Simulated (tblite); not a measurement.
# Run report: C5H8BF3Si, geometry relaxation

C5H8BF3Si, computed with GFN2-xTB geometry optimisation, gas phase (tblite 0.8.0).

It belongs to a series of runs on one base structure; here: H on Si replaced by CHF2.

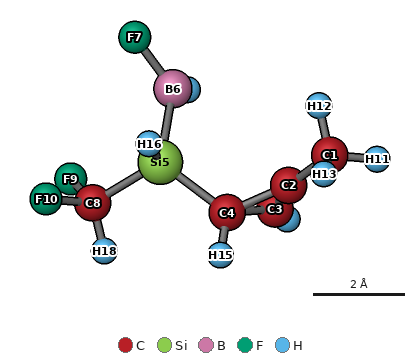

The input geometry (ball-and-stick view, seen at a tilt; atoms are numbered from 1 in the order of the input).

Results in brief:

```json
{"quantity": "outcome", "value": "converged"}
{"quantity": "total energy", "value": "−867.3154 eV"}
{"quantity": "hardware", "value": "1 CPU thread, shared host"}
{"quantity": "wall time", "value": "3.3 s"}
{"quantity": "peak memory", "value": "0.18 GiB"}
```

The input:
```
{"job": {"kind": "relax", "xc": "GFN2-xTB", "basis": "xTB"}, "charge": 0, "multiplicity": 1}
C      2.700900     1.204500     0.333100
C      1.772500     0.237000    -0.349200
C      1.269300    -0.390400    -1.392000
C      0.714900    -0.786400    -0.090400
Si    -0.955300    -0.230600     0.487000
B     -1.590600     1.363200    -0.422500
F     -2.582500     2.165400     0.286900
C     -2.191400    -1.598600     0.353100
F     -3.200700    -1.296800    -0.549000
F     -2.809500    -1.830600     1.569000
H      3.555600     1.458700    -0.287800
H      2.150100     2.158800     0.547700
H      3.071200     0.801100     1.293500
H      1.216700    -0.544400    -2.483900
H      1.071600    -1.708300     0.375200
H     -0.823300     0.113700     1.919000
H     -1.698200     1.412400    -1.611200
H     -1.680000    -2.522300     0.009900
```

The first line tells a small driver script what to run in tblite; the rest is the geometry in Å.

Launched with:
```bash
OMP_NUM_THREADS=1 python <driver script> task.json out
```

Log:
```
step      E/eV     max force
  0    -866.30131    3.651
  1    -866.82995    1.911
  2    -866.93254    2.716
  3    -867.05355    0.945
  4    -867.10515    0.678
  5    -867.15517    0.577
  6    -867.17529    0.405
  7    -867.19108    0.271
  8    -867.19778    0.221
  9    -867.20412    0.193
 10    -867.20821    0.170
 11    -867.21157    0.139
 12    -867.21414    0.114
 13    -867.21646    0.104
 14    -867.21832    0.083
 15    -867.21964    0.077
 16    -867.22073    0.094
 17    -867.22191    0.095
 18    -867.22322    0.084
 19    -867.22456    0.080
 20    -867.22586    0.102
 21    -867.22716    0.093
 22    -867.22845    0.091
 23    -867.22959    0.081
 24    -867.23052    0.083
 25    -867.23137    0.085
 26    -867.23227    0.071
 27    -867.23320    0.069
 28    -867.23410    0.065
 29    -867.23493    0.066
 30    -867.23572    0.069
 31    -867.23656    0.074
 32    -867.23759    0.075
 33    -867.23899    0.104
 34    -867.24075    0.121
 35    -867.24253    0.096
 36    -867.24394    0.097
 37    -867.24500    0.097
 38    -867.24603    0.106
 39    -867.24719    0.112
 40    -867.24826    0.083
 41    -867.24912    0.086
 42    -867.24984    0.106
 43    -867.25073    0.115
 44    -867.25198    0.103
 45    -867.25287    0.075
 46    -867.25357    0.070
 47    -867.25426    0.082
 48    -867.25504    0.081
 49    -867.25593    0.091
 50    -867.25692    0.075
 51    -867.25807    0.134
 52    -867.25896    0.158
 53    -867.26092    0.121
 54    -867.26317    0.097
 55    -867.26495    0.079
 56    -867.26612    0.079
 57    -867.26694    0.071
 58    -867.26806    0.091
 59    -867.26912    0.113
 60    -867.27054    0.111
 61    -867.27188    0.115
 62    -867.27294    0.090
 63    -867.27380    0.169
 64    -867.27511    0.100
 65    -867.27715    0.077
 66    -867.27847    0.079
 67    -867.27976    0.107
 68    -867.28094    0.103
 69    -867.28275    0.099
 70    -867.28441    0.107
 71    -867.28533    0.119
 72    -867.28661    0.078
 73    -867.28782    0.075
 74    -867.28888    0.090
 75    -867.29043    0.077
 76    -867.29202    0.088
 77    -867.29338    0.105
 78    -867.29530    0.115
 79    -867.29752    0.121
 80    -867.29906    0.170
 81    -867.30167    0.095
 82    -867.30327    0.090
 83    -867.30430    0.090
 84    -867.30522    0.082
 85    -867.30638    0.077
 86    -867.30780    0.083
 87    -867.30901    0.074
 88    -867.30966    0.044
 89    -867.30993    0.040
 90    -867.31008    0.038
 91    -867.31026    0.038
 92    -867.31045    0.034
 93    -867.31075    0.043
 94    -867.31096    0.041
 95    -867.31131    0.045
 96    -867.31154    0.037
 97    -867.31170    0.027
 98    -867.31184    0.028
 99    -867.31200    0.027
100    -867.31216    0.028
101    -867.31229    0.034
102    -867.31240    0.036
103    -867.31252    0.041
104    -867.31274    0.043
105    -867.31312    0.049
106    -867.31364    0.047
107    -867.31411    0.056
108    -867.31442    0.083
109    -867.31465    0.039
110    -867.31482    0.028
111    -867.31497    0.017
112    -867.31502    0.030
113    -867.31509    0.014
114    -867.31516    0.014
115    -867.31519    0.014
116    -867.31524    0.016
117    -867.31529    0.015
118    -867.31535    0.016
119    -867.31540    0.011
120    -867.31543    0.009
```

Trajectory as extended XYZ (Å, eV, eV/Å), 6 of the 121 frames kept, from step=0 to step=120:
```
18
Properties=species:S:1:pos:R:3:forces:R:3 step=0 energy=-866.30131
C     2.7009    1.2045    0.3331   -0.9510  -0.0360   0.0290
C     1.7725    0.2370   -0.3492    0.8490   0.6070  -0.8680
C     1.2693   -0.3904   -1.3920    1.2910   1.0200  -1.3110
C     0.7149   -0.7864   -0.0904   -0.3390  -1.0930   1.3480
Si   -0.9553   -0.2306    0.4870    0.9960   2.4280   1.1490
B    -1.5906    1.3632   -0.4225   -3.3560   1.3460   0.5020
F    -2.5825    2.1654    0.2869    2.5780  -1.6200  -1.7300
C    -2.1914   -1.5986    0.3531   -1.4300  -1.2770  -0.0250
F    -3.2007   -1.2968   -0.5490    0.5080  -0.4020   0.5270
F    -2.8095   -1.8306    1.5690    0.2960  -0.1030  -0.9090
H     3.5556    1.4587   -0.2878   -0.0550  -0.1200  -0.1350
H     2.1501    2.1588    0.5477    0.3500  -0.8460  -0.1240
H     3.0712    0.8011    1.2935   -0.3320   0.0970  -0.4990
H     1.2167   -0.5444   -2.4839    0.0900   0.1360   1.3360
H     1.0716   -1.7083    0.3752    0.0550  -0.2670  -0.1710
H    -0.8233    0.1137    1.9190   -0.0350  -0.3660   0.1590
H    -1.6982    1.4124   -1.6112    0.1900   0.5350   0.5170
H    -1.6800   -2.5223    0.0099   -0.7040  -0.0410   0.2050
18
Properties=species:S:1:pos:R:3:forces:R:3 step=24 energy=-867.23052
C     2.7214    1.2004    0.3040    0.0140   0.0170   0.0220
C     1.8342    0.2469   -0.3601   -0.0010   0.0480  -0.0170
C     1.3231   -0.3388   -1.3942   -0.0670   0.0340  -0.0060
C     0.7100   -0.7245   -0.0555   -0.0040  -0.0430  -0.0060
Si   -0.9759   -0.1269    0.5621   -0.0430   0.0100   0.0080
B    -1.7808    1.3692   -0.4520    0.0260   0.0250  -0.0300
F    -2.4601    2.3072    0.1641    0.0190   0.0170   0.0260
C    -2.1874   -1.6605    0.3758    0.0180   0.0080  -0.0110
F    -3.1655   -1.3907   -0.5440    0.0140  -0.0350  -0.0100
F    -2.8415   -1.8953    1.5474    0.0010  -0.0100  -0.0250
H     3.5615    1.4693   -0.3334   -0.0020  -0.0130  -0.0230
H     2.1618    2.1047    0.5459   -0.0220   0.0200  -0.0030
H     3.0920    0.7851    1.2389    0.0350  -0.0420   0.0110
H     1.2720   -0.5302   -2.4362    0.0080  -0.0010   0.0090
H     1.0180   -1.6920    0.3417    0.0430  -0.0580   0.0410
H    -0.8712   -0.0304    2.0298   -0.0060   0.0280   0.0180
H    -1.6951    1.5220   -1.6175   -0.0220   0.0040  -0.0220
H    -1.7253   -2.6092    0.0714   -0.0090  -0.0080   0.0170
18
Properties=species:S:1:pos:R:3:forces:R:3 step=48 energy=-867.25504
C     2.7454    1.1944    0.2850   -0.0270  -0.0170   0.0060
C     1.7794    0.2915   -0.3420   -0.0080   0.0080   0.0260
C     1.2279   -0.2970   -1.3536    0.0240   0.0090  -0.0400
C     0.6608   -0.6753    0.0065    0.0040  -0.0180  -0.0050
Si   -1.0631   -0.1201    0.5710    0.0180  -0.0670   0.0410
B    -1.7563    1.4079   -0.4675   -0.0100  -0.0050  -0.0020
F    -2.0990    2.4973    0.1808   -0.0150   0.0670  -0.0030
C    -2.1539   -1.7429    0.3601    0.0100   0.0310   0.0040
F    -3.0142   -1.6298   -0.6976    0.0280   0.0180   0.0010
F    -2.9435   -1.9302    1.4561    0.0000   0.0200  -0.0270
H     3.5060    1.5137   -0.4264   -0.0480  -0.0070  -0.0120
H     2.2263    2.0725    0.6711    0.0070   0.0000   0.0090
H     3.2278    0.6944    1.1240    0.0040   0.0040   0.0150
H     1.1388   -0.4808   -2.3943    0.0000  -0.0190   0.0030
H     0.9787   -1.6415    0.4045    0.0180  -0.0120  -0.0080
H    -1.0459    0.0288    2.0399    0.0150  -0.0340  -0.0090
H    -1.8244    1.5039   -1.6390   -0.0290  -0.0260  -0.0150
H    -1.5994   -2.6805    0.2099    0.0090   0.0500   0.0150
18
Properties=species:S:1:pos:R:3:forces:R:3 step=72 energy=-867.28661
C     2.7224    1.1926    0.2839    0.0010   0.0440  -0.0280
C     1.7555    0.2927   -0.3377   -0.0050  -0.0240   0.0360
C     1.1885   -0.2958   -1.3407    0.0170   0.0200  -0.0200
C     0.6440   -0.6668    0.0299    0.0100  -0.0540  -0.0090
Si   -1.0564   -0.1027    0.6520    0.0270  -0.0270  -0.0190
B    -1.7861    1.3894   -0.4127    0.0220   0.0340   0.0510
F    -1.6798    2.6210    0.0410   -0.0140  -0.0390  -0.0340
C    -2.1152   -1.7167    0.3465   -0.0210   0.0090  -0.0070
F    -2.6431   -1.6772   -0.9146   -0.0060  -0.0210  -0.0340
F    -3.1850   -1.7968    1.1873   -0.0130   0.0260   0.0350
H     3.3476    1.6574   -0.4744    0.0730   0.0270   0.0010
H     2.1951    1.9684    0.8381   -0.0100   0.0160   0.0320
H     3.3472    0.6427    0.9880   -0.0030   0.0110  -0.0180
H     1.0826   -0.4856   -2.3780   -0.0110  -0.0110  -0.0190
H     0.9611   -1.6348    0.4233    0.0270  -0.0360   0.0010
H    -0.9633   -0.0124    2.1224   -0.0620  -0.0160  -0.0220
H    -2.2482    1.3007   -1.4921   -0.0270   0.0380   0.0120
H    -1.5757   -2.6699    0.4261   -0.0060   0.0050   0.0410
18
Properties=species:S:1:pos:R:3:forces:R:3 step=96 energy=-867.31154
C     2.7205    1.2350    0.2834   -0.0030   0.0000  -0.0080
C     1.7848    0.3011   -0.3403    0.0010  -0.0020  -0.0070
C     1.2478   -0.2969   -1.3541    0.0000  -0.0050  -0.0150
C     0.7020   -0.7043    0.0066    0.0000   0.0030  -0.0070
Si   -1.0123   -0.1631    0.6137    0.0070  -0.0050  -0.0030
B    -1.8088    1.3609   -0.3587    0.0310   0.0100  -0.0030
F    -1.4285    2.5840   -0.0543   -0.0010  -0.0120  -0.0060
C    -2.1579   -1.7171    0.3378    0.0020   0.0050  -0.0030
F    -2.4528   -1.8495   -0.9900   -0.0020  -0.0080  -0.0020
F    -3.3568   -1.5235    0.9646   -0.0070  -0.0090  -0.0070
H     3.2739    1.7897   -0.4725   -0.0130   0.0030   0.0020
H     2.1750    1.9316    0.9196    0.0090   0.0050   0.0040
H     3.4270    0.6885    0.9085   -0.0100   0.0030   0.0260
H     1.1548   -0.4817   -2.3940   -0.0050  -0.0090  -0.0090
H     1.0491   -1.6644    0.3954   -0.0150   0.0000  -0.0100
H    -0.9579   -0.0925    2.0868    0.0010   0.0060   0.0360
H    -2.5879    1.2991   -1.2389   -0.0080   0.0210  -0.0010
H    -1.7808   -2.6906    0.6748    0.0140  -0.0100   0.0130
18
Properties=species:S:1:pos:R:3:forces:R:3 step=120 energy=-867.31543
C     2.6842    1.2378    0.2873   -0.0020   0.0010   0.0020
C     1.7705    0.2950   -0.3550    0.0030   0.0060   0.0010
C     1.2368   -0.2940   -1.3758   -0.0070   0.0030  -0.0010
C     0.6894   -0.7153   -0.0193    0.0010   0.0020   0.0030
Si   -1.0153   -0.1684    0.6080   -0.0030  -0.0060   0.0030
B    -1.7771    1.3858   -0.3439    0.0000  -0.0020  -0.0010
F    -1.2862    2.5788   -0.0803    0.0040   0.0010  -0.0070
C    -2.1472   -1.7341    0.3504    0.0010  -0.0090  -0.0010
F    -2.3496   -1.9548   -0.9828   -0.0050   0.0070   0.0030
F    -3.3877   -1.5183    0.8813    0.0050   0.0070  -0.0020
H     3.2462    1.7993   -0.4568    0.0040  -0.0020   0.0040
H     2.1166    1.9289    0.9105    0.0000   0.0060  -0.0040
H     3.3803    0.7010    0.9323   -0.0030   0.0010   0.0020
H     1.1475   -0.4716   -2.4176   -0.0060  -0.0050   0.0050
H     1.0343   -1.6799    0.3596    0.0010  -0.0020  -0.0060
H    -0.9491   -0.0866    2.0833    0.0030  -0.0030  -0.0030
H    -2.6180    1.3816   -1.1678    0.0030   0.0000   0.0030
H    -1.7845   -2.6790    0.7750    0.0010  -0.0060   0.0000
```

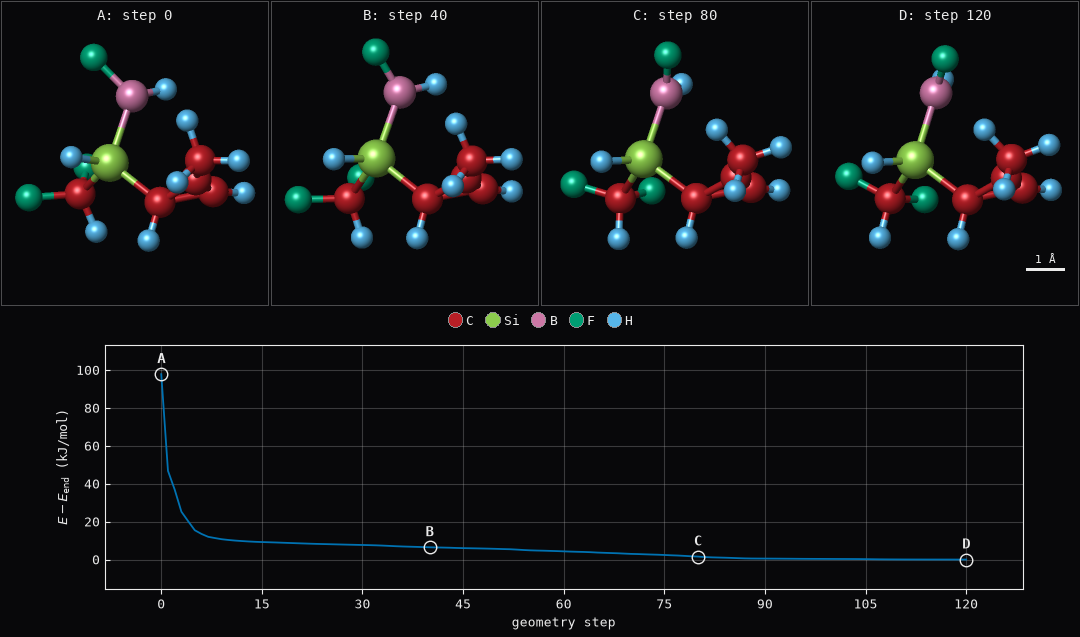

Frames of the relaxation (ball-and-stick view, seen at a tilt) above the curves, on which the letters mark them (steps are counted from 0).

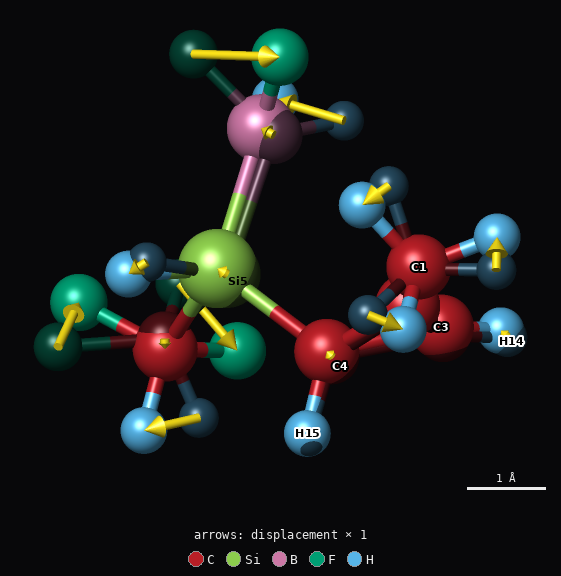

Start (faint) and end (solid) with the displacements as yellow arrows, at true length (ball-and-stick view, seen at a tilt). The two geometries are laid on each other by the best rigid fit. Over 120 geometry steps the energy falls by 97.8 kJ/mol. Largest force component: 3.4 eV/Å at the start, 0.009 eV/Å at the end. The atom that moves furthest after the best rigid fit is F7 (1.42 Å). By element the largest moves are F 1.42 Å, H 1.01 Å, B 0.20 Å, Si 0.15 Å, C 0.13 Å. Among the contacts that change: B6–F7 1.460 → 1.317 Å, Si5–C8 1.849 → 1.949 Å, C3–C4 1.469 → 1.522 Å, C4–Si5 1.853 → 1.897 Å. Among the angles that change: B6–Si5–H16 107.0° → 117.0°, Si5–C8–H18 109.3° → 116.6°, C4–Si5–C8 111.0° → 104.3°. (Atoms are counted from 1 in the order of the input.)

Hardware: one thread of Intel Xeon at 2.5 GHz. The machine was shared with other jobs.
